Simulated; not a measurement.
# CH6NO+: two torsions

Aim: map the energy of CH6NO, SMILES [NH3+]CO, charge +1 over two coordinates, and find its wells, ridges and stiffness.

Computed with an electronic-structure code. Level: RKS PBE0-D4/def2-TZVP.

## 1. Where the work starts

SMILES `[NH3+]CO`, 9 atoms, charge 1, spin multiplicity 1.

Atoms are counted from 1 here; the program's logs count them from 0.

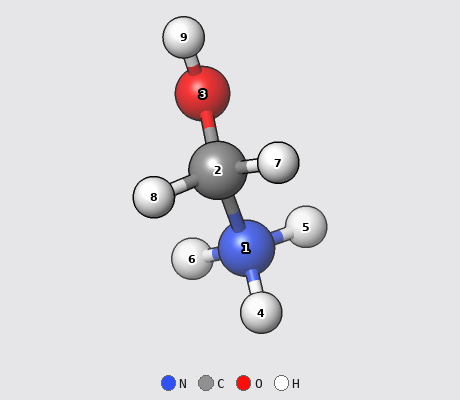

Start geometry, drawn with nitrogen blue, carbon grey, oxygen red, hydrogen white; atoms are numbered from 1 in the order of the file.

Coordinates:

```
N    -0.5669    0.6251   -0.5040
C     0.2251   -0.5380    0.0563
O     0.8124    0.0045    1.1768
H    -1.0826    0.3895   -1.3726
H     0.0726    1.4218   -0.6992
H    -1.2461    0.9621    0.2080
H     0.9287   -0.8549   -0.7494
H    -0.5107   -1.3548    0.2472
H     1.3674   -0.6552    1.6369
```

This geometry comes from a loose relaxation at PBE in a small basis, which is not shown.

## 2. Geometry optimisation

Input file input.yaml:

```yaml
crystal:
  periodic: [false, false, false]
  atoms:
    - { symbol: "N", position_ang: [-0.566879, 0.625062, -0.503957] }
    - { symbol: C, position_ang: [0.225071, -0.538029, 0.056314] }
    - { symbol: O, position_ang: [0.812434, 0.004511, 1.17679] }
    - { symbol: H, position_ang: [-1.082562, 0.389496, -1.372647] }
    - { symbol: H, position_ang: [0.072591, 1.421781, -0.69921] }
    - { symbol: H, position_ang: [-1.246061, 0.962074, 0.20798] }
    - { symbol: H, position_ang: [0.928698, -0.854944, -0.74942] }
    - { symbol: H, position_ang: [-0.510654, -1.354768, 0.247225] }
    - { symbol: H, position_ang: [1.36735, -0.655194, 1.636924] }
total_charge: 1
basis:
  gaussian: { orbitals: def2-TZVP }
hamiltonian:
  xc: pbe0
  dispersion: d4
output:
  forces: true
relax:
  f_tol: 0.003
  max_steps: 120
```

Launch:

```console
$ dft run input.yaml --threads 1 --pin off --max-ram 2560MiB --backend cpu --events-out ev --progress --plain --runs-dir out
```

The program printed:

```text
Warning: RAYON_NUM_THREADS=1 ignored (pool sized by the plan → 1); use --threads N
The last accepted step is kept in <dir> (removed where the run ends without a failure and the disk answers)
Engine: dft, aarch64-unknown-linux-gnu
Functional definition: PBE0
  parameter a = 0.25
  parameter kappa = 0.804
  parameter beta = 0.06672455060314922
  exchange = (1 - a)*pbe_x(kappa = kappa, mu = beta*pi^2/3) + a*exact_x
  correlation = pbe_c(beta = beta)
750 factors; their error is unknown
mean field evaluation 1: about -4647.6847 eV, gradient 8.9e1 eV
mean field evaluation 2: about -4634.4423 eV, gradient 1.2e2 eV
mean field evaluation 4: about -4661.4360 eV, gradient 7.4e0 eV
mean field evaluation 8: about -4661.5341 eV, gradient 6.9e-2 eV
mean field evaluation 16: about -4661.5250 eV, gradient 4.5e-5 eV
mean field -4661.52504405 eV, -171.3078856737 hartree, gradient 4.5e-5 eV, S^2 0.000000; 0 other end points of the search recorded, 0 dependent functions left out
the calculation of the forces begins
reference -4661.52506587 eV, -171.3078864757 hartree; 13, 13 occupied and 116, 116 virtual orbitals, 750 factors
relax step   1: F+E_penalty+E_count = -4661.58860729 eV  Δ(F+E_penalty+E_count) = +0.000e0 eV  max|allowed force component| = 5.814e-1 eV/Å  Δτ_max = 0.0000 Å  (25 SCF iters, accepted)
these checks for a lower state are left out or cut short: starts, cluster_reference, orbital_swaps, neighbouring_geometries, increment
750 factors; their error is unknown
mean field -4661.56086395 eV, -171.3092020307 hartree, gradient 1.4e-5 eV, S^2 0.000000; 0 other end points of the search recorded, 0 dependent functions left out
the calculation of the forces begins
reference -4661.56088569 eV, -171.3092028298 hartree; 13, 13 occupied and 116, 116 virtual orbitals, 750 factors
relax step   2: F+E_penalty+E_count = -4661.62457929 eV  Δ(F+E_penalty+E_count) = -3.597e-2 eV  max|allowed force component| = 2.231e-1 eV/Å  Δτ_max = 0.0184 Å  (29 SCF iters, accepted)
these checks for a lower state are left out or cut short: starts, cluster_reference, orbital_swaps, neighbouring_geometries, increment
750 factors; their error is unknown
mean field -4661.56464486 eV, -171.3093409766 hartree, gradient 1.4e-5 eV, S^2 0.000000; 0 other end points of the search recorded, 0 dependent functions left out
the calculation of the forces begins
reference -4661.56466657 eV, -171.3093417746 hartree; 13, 13 occupied and 116, 116 virtual orbitals, 750 factors
relax step   3: F+E_penalty+E_count = -4661.62842533 eV  Δ(F+E_penalty+E_count) = -3.846e-3 eV  max|allowed force component| = 5.493e-2 eV/Å  Δτ_max = 0.0090 Å  (30 SCF iters, accepted)
these checks for a lower state are left out or cut short: starts, cluster_reference, orbital_swaps, neighbouring_geometries, increment
750 factors; their error is unknown
mean field evaluation 32: about -4661.5711 eV, gradient 2.1e-4 eV
mean field -4661.56473005 eV, -171.3093441071 hartree, gradient 1.4e-5 eV, S^2 0.000000; 0 other end points of the search recorded, 0 dependent functions left out
the calculation of the forces begins
reference -4661.56475176 eV, -171.3093449052 hartree; 13, 13 occupied and 116, 116 virtual orbitals, 750 factors
relax step   4: F+E_penalty+E_count = -4661.62851138 eV  Δ(F+E_penalty+E_count) = -8.605e-5 eV  max|allowed force component| = 2.133e-2 eV/Å  Δτ_max = 0.0014 Å  (30 SCF iters, accepted)
these checks for a lower state are left out or cut short: starts, cluster_reference, orbital_swaps, neighbouring_geometries, increment
750 factors; their error is unknown
mean field -4661.56474333 eV, -171.3093445951 hartree, gradient 1.4e-5 eV, S^2 0.000000; 0 other end points of the search recorded, 0 dependent functions left out
the calculation of the forces begins
reference -4661.56476505 eV, -171.3093453933 hartree; 13, 13 occupied and 116, 116 virtual orbitals, 750 factors
relax step   5: F+E_penalty+E_count = -4661.62852426 eV  Δ(F+E_penalty+E_count) = -1.288e-5 eV  max|allowed force component| = 1.938e-3 eV/Å  Δτ_max = 0.0009 Å  (30 SCF iters, accepted)
750 factors; their error is unknown
mean field evaluation 64: about -4661.5647 eV, gradient 6.2e-3 eV
mean field -4661.56474333 eV, -171.3093445951 hartree, gradient 1.4e-5 eV, S^2 0.000000; 1 other end points of the search recorded, 0 dependent functions left out
the calculation of the forces begins
reference -4661.56476505 eV, -171.3093453933 hartree; 13, 13 occupied and 116, 116 virtual orbitals, 750 factors
Total energy: -4661.62854598 eV, -171.3116892996 hartree
Atom 0 at    -0.563522     0.624453    -0.499603 Å, force    -0.000219     0.000188    -0.000737 eV/Å
Atom 1 at     0.216251    -0.533744     0.045066 Å, force     0.000820    -0.001645     0.000666 eV/Å
Atom 2 at     0.805487     0.000004     1.165231 Å, force    -0.000627    -0.001818    -0.001938 eV/Å
Atom 3 at    -1.070418     0.385287    -1.354327 Å, force    -0.000340     0.000920     0.000358 eV/Å
Atom 4 at     0.072620     1.402918    -0.695529 Å, force    -0.000766    -0.000199     0.000084 eV/Å
Atom 5 at    -1.232244     0.948326     0.205361 Å, force     0.000754     0.000255    -0.000190 eV/Å
Atom 6 at     0.920275    -0.841824    -0.735319 Å, force    -0.000394     0.000574     0.001435 eV/Å
Atom 7 at    -0.501059    -1.336167     0.248021 Å, force     0.001237     0.000921     0.000110 eV/Å
Atom 8 at     1.352597    -0.649265     1.621098 Å, force    -0.000464     0.000804     0.000212 eV/Å
Dipole moment:    -0.424294     0.076977    -0.577577 e Å
```

Wall time 16 s (1 thread of Arm Neoverse V2, shared host); peak memory 0.2 GiB.

Relaxation path:

```
step  energy from step 1 (eV)  largest force component (eV/Å)
   1                   0.0000                          0.5814
   2                  -0.0360                          0.2231
   3                  -0.0398                          0.0549
   4                  -0.0399                          0.0213
   5                  -0.0399                          0.0019
```

Close pairs (by a distance rule), those that changed most:

```
 bond  before (Å)  after (Å)  change (Å)
C2–H8       1.116      1.095      -0.020
C2–H7       1.116      1.095      -0.020
N1–H5       1.040      1.024      -0.016
N1–C2       1.515      1.499      -0.016
N1–H6       1.040      1.024      -0.016
N1–H4       1.037      1.022      -0.015
O3–H9       0.977      0.964      -0.013
C2–O3       1.377      1.374      -0.003
```

## 3. Plan of the scan

- dihedral N1–C2–O3–H9: 15 values from −180 to 156 °, periodic
- dihedral H4–N1–C2–O3: 15 values from 90.0 to 270.0 °

Nothing else is relaxed (all other coordinates rigid). Energies count from the relaxed molecule at the same level.

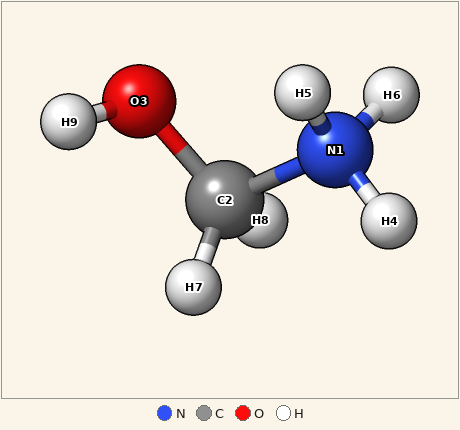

The geometry at dihedral N1–C2–O3–H9 = −108°, dihedral H4–N1–C2–O3 = 154.3°.

Of the runs on the grid, 3 are shown in the steps below; the others differ only in the two coordinates.

## 4. The run at dihedral N1–C2–O3–H9 = −108°, dihedral H4–N1–C2–O3 = 154.3°

Input file input.yaml:

```yaml
crystal:
  periodic: [false, false, false]
  atoms:
    - { symbol: "N", position_ang: [-0.563522, 0.624453, -0.499603] }
    - { symbol: C, position_ang: [0.216251, -0.533744, 0.045066] }
    - { symbol: O, position_ang: [1.221586, 0.084057, 0.748258] }
    - { symbol: H, position_ang: [-1.070418, 0.385287, -1.354327] }
    - { symbol: H, position_ang: [0.07262, 1.402918, -0.695529] }
    - { symbol: H, position_ang: [-1.232244, 0.948326, 0.205361] }
    - { symbol: H, position_ang: [0.557782, -1.122433, -0.813052] }
    - { symbol: H, position_ang: [-0.472261, -1.122931, 0.660222] }
    - { symbol: H, position_ang: [2.071351, -0.003702, 0.302287] }
total_charge: 1
basis:
  gaussian: { orbitals: def2-TZVP }
hamiltonian:
  xc: pbe0
  dispersion: d4
output:
  forces: true
```

Launch:

```console
$ dft run input.yaml --threads 1 --pin off --max-ram 2560MiB --backend cpu --events-out ev --progress --plain --runs-dir out
```

The program printed:

```text
Warning: RAYON_NUM_THREADS=1 ignored (pool sized by the plan → 1); use --threads N
Engine: dft, aarch64-unknown-linux-gnu
Functional definition: PBE0
  parameter a = 0.25
  parameter kappa = 0.804
  parameter beta = 0.06672455060314922
  exchange = (1 - a)*pbe_x(kappa = kappa, mu = beta*pi^2/3) + a*exact_x
  correlation = pbe_c(beta = beta)
750 factors; their error is unknown
mean field evaluation 1: about -4647.6732 eV, gradient 8.9e1 eV
mean field evaluation 2: about -4633.6582 eV, gradient 1.2e2 eV
mean field evaluation 4: about -4661.3406 eV, gradient 8.3e0 eV
mean field evaluation 8: about -4661.4583 eV, gradient 8.1e-2 eV
mean field evaluation 16: about -4661.4486 eV, gradient 4.7e-5 eV
mean field -4661.44864174 eV, -171.3050779404 hartree, gradient 4.7e-5 eV, S^2 0.000000; 0 other end points of the search recorded, 0 dependent functions left out
the calculation of the forces begins
reference -4661.44866372 eV, -171.3050787482 hartree; 13, 13 occupied and 116, 116 virtual orbitals, 750 factors
Total energy: -4661.51279327 eV, -171.3074354659 hartree
Atom 0 at    -0.563522     0.624453    -0.499603 Å, force    -0.939001     0.234290    -0.381450 eV/Å
Atom 1 at     0.216251    -0.533744     0.045066 Å, force     0.745134     0.256972    -0.216912 eV/Å
Atom 2 at     1.221586     0.084057     0.748258 Å, force     0.099011    -0.566796     0.352967 eV/Å
Atom 3 at    -1.070418     0.385287    -1.354327 Å, force    -0.185293     0.097587     0.018452 eV/Å
Atom 4 at     0.072620     1.402918    -0.695529 Å, force     0.007390    -0.106998    -0.008678 eV/Å
Atom 5 at    -1.232244     0.948326     0.205361 Å, force     0.008085     0.113613    -0.139009 eV/Å
Atom 6 at     0.557782    -1.122433    -0.813052 Å, force    -0.019106    -0.015044     0.149074 eV/Å
Atom 7 at    -0.472261    -1.122931     0.660222 Å, force     0.278318     0.103208     0.108232 eV/Å
Atom 8 at     2.071351    -0.003702     0.302287 Å, force     0.005462    -0.116834     0.117324 eV/Å
Dipole moment:    -0.505397     0.207228    -0.694160 e Å
```

It took 2.9 s on 1 thread of Arm Neoverse V2, shared host; peak memory 0.19 GiB.

That is 11 kJ/mol from the zero.

## 5. Grid point dihedral N1–C2–O3–H9 = −156°, dihedral H4–N1–C2–O3 = 231.4°

Input file input.yaml:

```yaml
crystal:
  periodic: [false, false, false]
  atoms:
    - { symbol: "N", position_ang: [-0.563522, 0.624453, -0.499603] }
    - { symbol: C, position_ang: [0.216251, -0.533744, 0.045066] }
    - { symbol: O, position_ang: [-0.186846, -0.577689, 1.357483] }
    - { symbol: H, position_ang: [-1.070418, 0.385287, -1.354327] }
    - { symbol: H, position_ang: [0.07262, 1.402918, -0.695529] }
    - { symbol: H, position_ang: [-1.232244, 0.948326, 0.205361] }
    - { symbol: H, position_ang: [1.27711, -0.301203, -0.096591] }
    - { symbol: H, position_ang: [-0.061999, -1.413508, -0.545018] }
    - { symbol: H, position_ang: [0.47138, -1.006071, 1.91598] }
total_charge: 1
basis:
  gaussian: { orbitals: def2-TZVP }
hamiltonian:
  xc: pbe0
  dispersion: d4
output:
  forces: true
```

Launch:

```console
$ dft run input.yaml --threads 1 --pin off --max-ram 2560MiB --backend cpu --events-out ev --progress --plain --runs-dir out
```

The program printed:

```text
Warning: RAYON_NUM_THREADS=1 ignored (pool sized by the plan → 1); use --threads N
Engine: dft, aarch64-unknown-linux-gnu
Functional definition: PBE0
  parameter a = 0.25
  parameter kappa = 0.804
  parameter beta = 0.06672455060314922
  exchange = (1 - a)*pbe_x(kappa = kappa, mu = beta*pi^2/3) + a*exact_x
  correlation = pbe_c(beta = beta)
750 factors; their error is unknown
mean field evaluation 1: about -4647.6529 eV, gradient 8.9e1 eV
mean field evaluation 2: about -4634.9788 eV, gradient 1.2e2 eV
mean field evaluation 4: about -4661.3603 eV, gradient 7.4e0 eV
mean field evaluation 8: about -4661.4564 eV, gradient 6.8e-2 eV
mean field evaluation 16: about -4661.4479 eV, gradient 5.1e-5 eV
mean field -4661.44792115 eV, -171.3050514592 hartree, gradient 5.1e-5 eV, S^2 0.000000; 0 other end points of the search recorded, 0 dependent functions left out
the calculation of the forces begins
reference -4661.44794290 eV, -171.3050522588 hartree; 13, 13 occupied and 116, 116 virtual orbitals, 750 factors
Total energy: -4661.51176988 eV, -171.3073978568 hartree
Atom 0 at    -0.563522     0.624453    -0.499603 Å, force     0.188910     0.501852    -0.464526 eV/Å
Atom 1 at     0.216251    -0.533744     0.045066 Å, force     0.035844    -0.152815     0.144521 eV/Å
Atom 2 at    -0.186846    -0.577689     1.357483 Å, force     0.148668    -0.170541     0.145817 eV/Å
Atom 3 at    -1.070418     0.385287    -1.354327 Å, force     0.011573     0.110479     0.004514 eV/Å
Atom 4 at     0.072620     1.402918    -0.695529 Å, force    -0.257498     0.037376    -0.095942 eV/Å
Atom 5 at    -1.232244     0.948326     0.205361 Å, force    -0.053548    -0.163386     0.097663 eV/Å
Atom 6 at     1.277110    -0.301203    -0.096591 Å, force    -0.047870    -0.125635     0.036173 eV/Å
Atom 7 at    -0.061999    -1.413508    -0.545018 Å, force     0.013714    -0.031293     0.111676 eV/Å
Atom 8 at     0.471380    -1.006071     1.915980 Å, force    -0.039792    -0.006037     0.020105 eV/Å
Dipole moment:     0.052514     0.413793    -0.623699 e Å
```

It took 2.9 s on 1 thread of Arm Neoverse V2, shared host; peak memory 0.19 GiB.

Energy on the map's scale: 11 kJ/mol.

## 6. Grid point dihedral N1–C2–O3–H9 = −180°, dihedral H4–N1–C2–O3 = 180.0°

Input file input.yaml:

```yaml
crystal:
  periodic: [false, false, false]
  atoms:
    - { symbol: "N", position_ang: [-0.563522, 0.624453, -0.499603] }
    - { symbol: C, position_ang: [0.216251, -0.533744, 0.045066] }
    - { symbol: O, position_ang: [0.804425, -0.000366, 1.165966] }
    - { symbol: H, position_ang: [-1.070418, 0.385287, -1.354327] }
    - { symbol: H, position_ang: [0.07262, 1.402918, -0.695529] }
    - { symbol: H, position_ang: [-1.232244, 0.948326, 0.205361] }
    - { symbol: H, position_ang: [0.920991, -0.84116, -0.734934] }
    - { symbol: H, position_ang: [-0.500923, -1.336534, 0.247047] }
    - { symbol: H, position_ang: [1.347771, -0.650957, 1.624442] }
total_charge: 1
basis:
  gaussian: { orbitals: def2-TZVP }
hamiltonian:
  xc: pbe0
  dispersion: d4
output:
  forces: true
```

Launch:

```console
$ dft run input.yaml --threads 1 --pin off --max-ram 2560MiB --backend cpu --events-out ev --progress --plain --runs-dir out
```

The program printed:

```text
Warning: RAYON_NUM_THREADS=1 ignored (pool sized by the plan → 1); use --threads N
Engine: dft, aarch64-unknown-linux-gnu
Functional definition: PBE0
  parameter a = 0.25
  parameter kappa = 0.804
  parameter beta = 0.06672455060314922
  exchange = (1 - a)*pbe_x(kappa = kappa, mu = beta*pi^2/3) + a*exact_x
  correlation = pbe_c(beta = beta)
750 factors; their error is unknown
mean field evaluation 1: about -4647.7563 eV, gradient 8.9e1 eV
mean field evaluation 2: about -4635.5558 eV, gradient 1.2e2 eV
mean field evaluation 4: about -4661.4845 eV, gradient 7.1e0 eV
mean field evaluation 8: about -4661.5737 eV, gradient 6.6e-2 eV
mean field evaluation 16: about -4661.5647 eV, gradient 4.7e-5 eV
mean field -4661.56474424 eV, -171.3093446286 hartree, gradient 4.7e-5 eV, S^2 0.000000; 0 other end points of the search recorded, 0 dependent functions left out
the calculation of the forces begins
reference -4661.56476595 eV, -171.3093454267 hartree; 13, 13 occupied and 116, 116 virtual orbitals, 750 factors
Total energy: -4661.62854689 eV, -171.3116893327 hartree
Atom 0 at    -0.563522     0.624453    -0.499603 Å, force     0.000289     0.000352    -0.001044 eV/Å
Atom 1 at     0.216251    -0.533744     0.045066 Å, force    -0.000868    -0.002220     0.001833 eV/Å
Atom 2 at     0.804425    -0.000366     1.165966 Å, force    -0.000335    -0.001726    -0.002147 eV/Å
Atom 3 at    -1.070418     0.385287    -1.354327 Å, force     0.000180     0.001095    -0.000016 eV/Å
Atom 4 at     0.072620     1.402918    -0.695529 Å, force    -0.001116    -0.000006     0.000013 eV/Å
Atom 5 at    -1.232244     0.948326     0.205361 Å, force     0.000804    -0.000039     0.000094 eV/Å
Atom 6 at     0.920991    -0.841160    -0.734934 Å, force    -0.000247     0.000716     0.001169 eV/Å
Atom 7 at    -0.500923    -1.336534     0.247047 Å, force     0.001550     0.000929     0.000053 eV/Å
Atom 8 at     1.347771    -0.650957     1.624442 Å, force    -0.000256     0.000898     0.000045 eV/Å
Dipole moment:    -0.425155     0.076674    -0.576980 e Å
```

Wall time 2.9 s (1 thread of Arm Neoverse V2, shared host); peak memory 0.19 GiB.

On the map this point reads 0 kJ/mol.

(Part 1 of 2 ends here.)
